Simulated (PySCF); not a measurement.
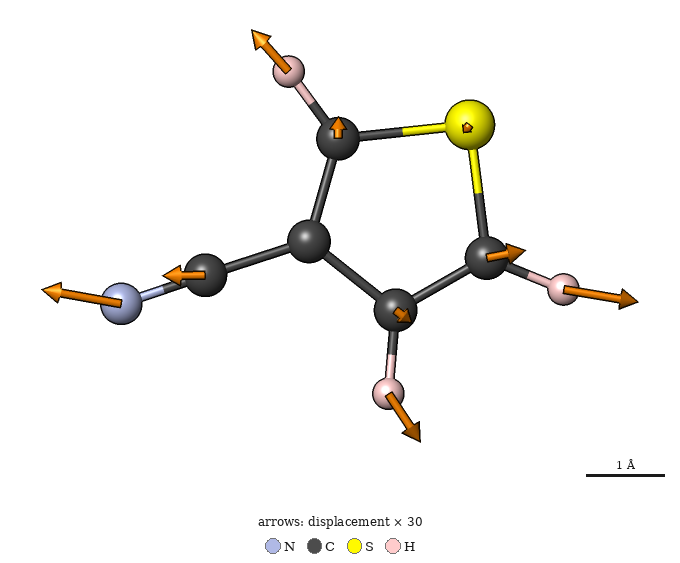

This is a relaxation of C₅H₃NS. The starting structure is drawn; orange arrows show the displacements, magnified 30 times. The two geometries are superimposed by the best rigid fit.

The picture is a ball-and-stick view, seen face on.

The start comes from GFN2-xTB.

Theory: PBE0-D3(BJ)/def2-SVP geometry optimisation, gas phase (PySCF 2.14.0, density-fitted response routines). 

What did the optimiser do to the structure, and how much energy did it gain?

Answer. The atom that moves furthest after the best rigid fit is the N atom (0.035 Å). Largest moves by element: N 0.035 Å, H 0.033 Å, C 0.019 Å, S 0.005 Å. Near-neighbour distances that change, for instance: C–C 1.407 → 1.426 Å, C–H 1.072 → 1.089 Å, C–N 1.147 → 1.160 Å, C–C 1.353 → 1.366 Å. Over 4 geometry steps the energy falls by 1.07 kcal/mol. Largest force component: 1.7 eV/Å at the start, 0.0097 eV/Å at the end.

Cost: the PBE0-D3(BJ)/def2-SVP geometry optimisation behind this (10 atoms in its input) took 24 s of wall time on one thread (processor not recorded).
